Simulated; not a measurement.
**B2H4O: energy of protonation at one site, by script**

Wanted for B2H4O: the energy of protonation at one site. SMILES: BOB.

Program: the Python package of the program. Level of theory: B3LYP/cc-pVDZ. These are calculated values, not measurements.

## (1) Starting point

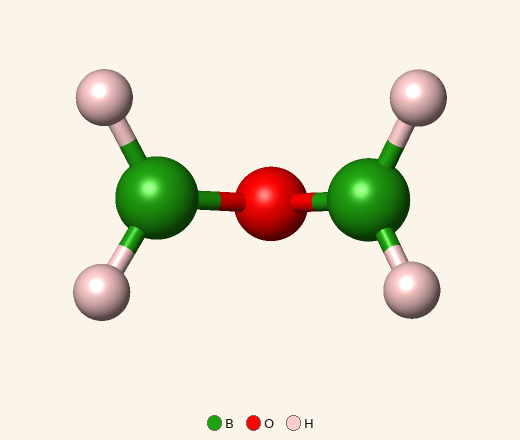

The starting structure, viewed from a chosen angle; boron green, oxygen red, hydrogen pink.

Input file b2h4o.xyz:

```xyz
7

B    -1.00320    0.10660   -0.48280
O    -0.45670   -0.51900    0.65990
B     0.94590   -0.22850    0.56000
H    -1.11980   -0.42490   -1.51460
H    -1.46190    1.24790   -0.41170
H     1.43000    0.72700    1.12760
H     1.72700   -0.97730    0.01600
```

## (2) The code

pa_b2h4o.py reads:

```python
import warnings

import dft as az
import numpy as np


def main() -> None:
    warnings.simplefilter("ignore", az.DeckWarning)

    molecule = az.Crystal.molecule_from_extxyz("b2h4o.xyz")

    setup = (
        molecule.calculation()
        .basis(gaussian="cc-pVDZ")
        .functional("b3lyp")
    )
    symbols = [site.symbol for site in molecule.cartesian_sites]
    start = np.array([site.position_ang for site in molecule.cartesian_sites], dtype=float)
    data = setup.relax(force_tolerance=0.01).run(threads=1).report
    end = np.array(data["positions_ang"])

    away = sum((end[1] - end[j]) / np.linalg.norm(end[1] - end[j]) for j in [0, 2]) + np.array([0.15, 0.1, -0.2])
    proton = end[1] + 1.0 * away / np.linalg.norm(away)
    acid = az.Crystal.molecule()
    for symbol, place in zip(symbols, end):
        acid = acid.atom(symbol, place.tolist())
    acid = acid.atom("H", proton.tolist())
    protonated = (
        acid.calculation()
        .basis(gaussian="cc-pVDZ")
        .functional("b3lyp")
        .charge(1)
        .relax(force_tolerance=0.01, max_steps=80)
    )
    after = protonated.run(threads=1).report
    xyz = np.array(after["positions_ang"])
    reach = np.linalg.norm(xyz[:-1] - xyz[-1], axis=1)
    print(f"base {data['free_energy_ev']:.5f} eV, protonated {after['free_energy_ev']:.5f} eV")
    print(f"the proton ends {reach.min():.3f} A from {symbols[reach.argmin()]}{reach.argmin()}")
    print(f"electronic proton affinity {(data['free_energy_ev'] - after['free_energy_ev']):.3f} eV")


if __name__ == "__main__":
    main()
```

## (3) The calls as engine input

The engine receives this input (first run):

```yaml
crystal:
  periodic: [false, false, false]
  atoms:
    - { symbol: B, position_ang: [-1.0032, 0.1066, -0.4828] }
    - { symbol: O, position_ang: [-0.4567, -0.519, 0.6599] }
    - { symbol: B, position_ang: [0.9459, -0.2285, 0.56] }
    - { symbol: H, position_ang: [-1.1198, -0.4249, -1.5146] }
    - { symbol: H, position_ang: [-1.4619, 1.2479, -0.4117] }
    - { symbol: H, position_ang: [1.43, 0.727, 1.1276] }
    - { symbol: H, position_ang: [1.727, -0.9773, 0.016] }
basis:
  gaussian:
    orbitals: cc-pVDZ
hamiltonian:
  xc: b3lyp
relax:
  f_tol: 0.01
```

## (4) Running it

Launch:

```
> python pa_b2h4o.py
```

Output:

```text
base -3466.39656 eV, protonated -3473.94186 eV
the proton ends 0.981 A from O1
electronic proton affinity 7.545 eV
```

It took 32 s on 1 thread of Arm Neoverse V1, shared host; peak memory 0.19 GiB.

## (5) What changed from run to run

The engine's inputs for the other runs:

Run 2, against run 1:

```diff
@@ -4,7 +4,8 @@
-    - { symbol: B, position_ang: [-1.0032, 0.1066, -0.4828] }
-    - { symbol: O, position_ang: [-0.4567, -0.519, 0.6599] }
-    - { symbol: B, position_ang: [0.9459, -0.2285, 0.56] }
-    - { symbol: H, position_ang: [-1.1198, -0.4249, -1.5146] }
-    - { symbol: H, position_ang: [-1.4619, 1.2479, -0.4117] }
-    - { symbol: H, position_ang: [1.43, 0.727, 1.1276] }
-    - { symbol: H, position_ang: [1.727, -0.9773, 0.016] }
+    - { symbol: B, position_ang: [-1.0699330793390633, 0.21507894977911712, -0.5387221291184523] }
+    - { symbol: O, position_ang: [-0.15311788538366636, 0.4627814027639206, 0.45390169376904477] }
+    - { symbol: B, position_ang: [1.0623943667238058, -0.1611416630271252, 0.5970819219697037] }
+    - { symbol: H, position_ang: [-0.8338303042163556, -0.6106396462399718, -1.388019109122302] }
+    - { symbol: H, position_ang: [-2.091894527302933, 0.852908383032985, -0.5074155827946689] }
+    - { symbol: H, position_ang: [1.7461806309298034, 0.1857244908873511, 1.5268349677854698] }
+    - { symbol: H, position_ang: [1.4015007985884085, -1.0129119171962764, -0.18926176248879456] }
+    - { symbol: H, position_ang: [-0.2326289233063985, 1.3289679825788066, 0.9472563367967963] }
@@ -15,0 +17 @@
+total_charge: 1.0
@@ -17,0 +20 @@
+  max_steps: 80
```

## (6) What the script built

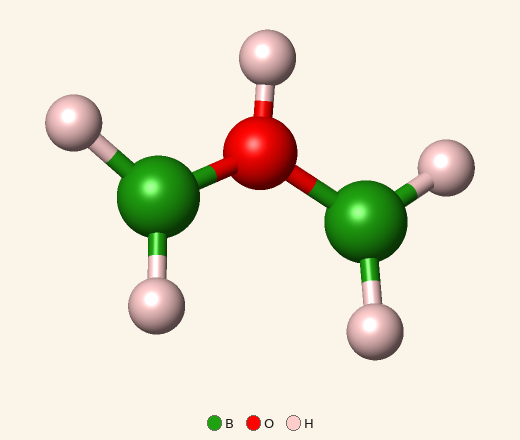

The system of run 2 as the script built it (8 atoms; boron green, oxygen red, hydrogen pink).

## (7) What each run gave

The 2 runs, in the order started:

| run | system | energy (eV) | SCF cycles in all | CPU time (s) |
| --- | --- | --- | --- | --- |
| 1 | B2H4O | -3466.3966 | 90 | 18 |
| 2 | B2H5O, charge +1 | -3473.9419 | 65 | 13 |

Totals carry meaning only in balanced differences at one level of theory.

## (8) The relaxation of run 1, step by step

Relaxation path:

```
step  energy from step 1 (eV)  largest force component (eV/Å)
   1                   0.0000                          1.9271
   2                  -0.2083                          1.0177
   3                  -0.3775                          0.5580
   4                  -0.5658                          0.6213
   5                  -0.7500                          0.5420
   6                  -0.9003                          0.7080
   7                  -1.0478                          0.1814
   8                  -1.0755                          0.0473
   9                  -1.0725                          0.2712
  10                  -1.0775                          0.0424
  11                  -1.0778                          0.0051
  12                  -1.0778                          0.0097
```

Step 1 is the start. Step 9 was tried and not accepted.

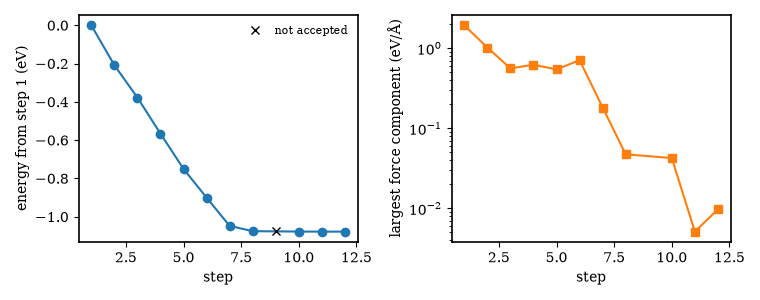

Energy and largest force along the relaxation.

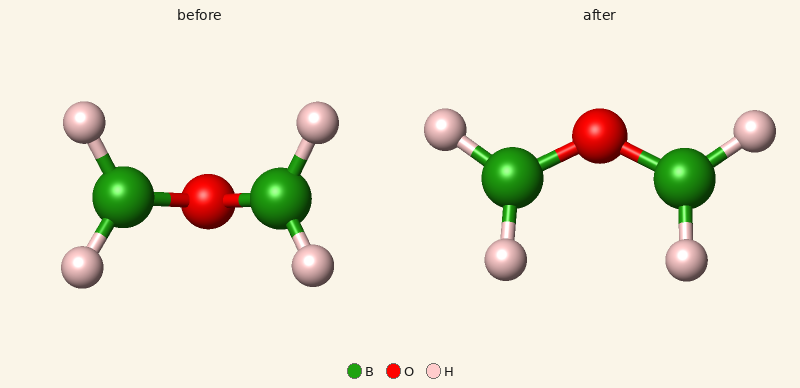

The structure before (left) and after (right) the relaxation, drawn at the same scale.

Before: Bond lengths: B1–O2 1.413 Å, O2–B3 1.436 Å, B1–H4 1.166 Å, B1–H5 1.232 Å, B3–H6 1.212 Å, B3–H7 1.211 Å. Angles: B1–O2–B3 103.4°, O2–B1–H4 123.5°, O2–B1–H5 120.5°, H4–B1–H5 115.8°, O2–B3–H6 121.1°, O2–B3–H7 122.4°, H6–B3–H7 116.1°.

After: Bond lengths: B1–O2 1.374 Å, O2–B3 1.374 Å, B1–H4 1.208 Å, B1–H5 1.205 Å, B3–H6 1.205 Å, B3–H7 1.208 Å. Angles: B1–O2–B3 125.7°, O2–B1–H4 120.1°, O2–B1–H5 116.9°, H4–B1–H5 123.1°, O2–B3–H6 116.9°, O2–B3–H7 120.1°, H6–B3–H7 123.1°.

## (9) How the relaxation of run 2 went

Step by step:

```csv
step,E - E(step 1) (eV),largest force component (eV/Å)
1,0.0000,3.5259
2,-0.3008,1.9740
3,-0.3861,0.5178
4,-0.4006,0.8475
5,-0.4241,0.1615
6,-0.4298,0.0368
7,-0.4300,0.0016
```

Step 1 is the start.

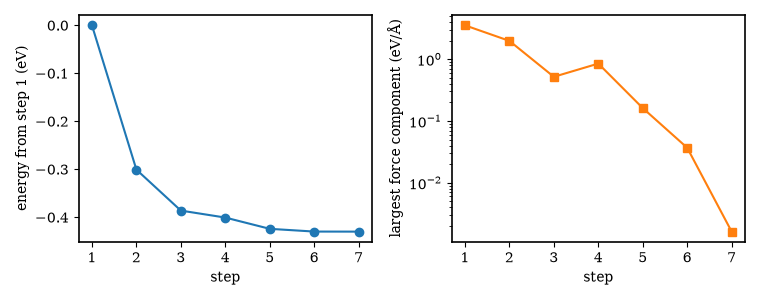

Energy and largest force along the relaxation.

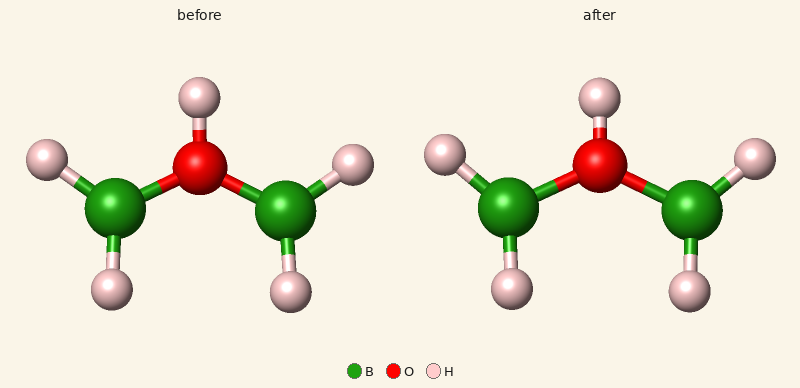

Before and after, at one scale.

Before: Bond lengths: B1–O2 1.374 Å, O2–B3 1.374 Å, B1–H4 1.208 Å, B1–H5 1.205 Å, B3–H6 1.205 Å, B3–H7 1.208 Å, O2–H8 1.000 Å. Angles: B1–O2–B3 125.7°, B1–O2–H8 117.4°, B3–O2–H8 114.4°, O2–B1–H4 120.1°, O2–B1–H5 116.9°, H4–B1–H5 123.1°, O2–B3–H6 116.9°, O2–B3–H7 120.1°, H6–B3–H7 123.1°.

After: Bond lengths: B1–O2 1.466 Å, O2–B3 1.466 Å, B1–H4 1.187 Å, B1–H5 1.189 Å, B3–H6 1.189 Å, B3–H7 1.187 Å, O2–H8 0.981 Å. Angles: B1–O2–B3 128.2°, B1–O2–H8 115.9°, B3–O2–H8 115.9°, O2–B1–H4 113.9°, O2–B1–H5 113.8°, H4–B1–H5 132.3°, O2–B3–H6 113.8°, O2–B3–H7 113.9°, H6–B3–H7 132.3°.

## (10) What came out

| quantity | value |
| --- | --- |
| electronic proton affinity | 7.545 eV |
| runs compared | 2 |
| moves of the relaxation of run 1 | 10 |
| energy gained in run 1 | 1.078 eV |
| last largest force component of run 1 | 0.0097 eV/Å |
| moves of the relaxation of run 2 | 6 |
| energy gained in run 2 | 0.430 eV |
| last largest force component of run 2 | 0.0016 eV/Å |

In words: Run 1: The relaxation took 10 moves; the largest shift is 1.048 Å, of atom 2 (O). So large a move can change the bonding: the results belong to the relaxed structure. Run 2: After 6 moves the largest shift is 0.166 Å, of atom 8 (H). Notes:
- The proton is put on one chosen atom, which needn't be the most basic site, so the molecule's proton affinity can be higher; the ends are stationary points, not checked by frequencies, and zero-point and thermal terms count only where printed.
- b3lyp holds the VWN-RPA fit, as in Gaussian; the form of ORCA and Turbomole is b3lyp5.
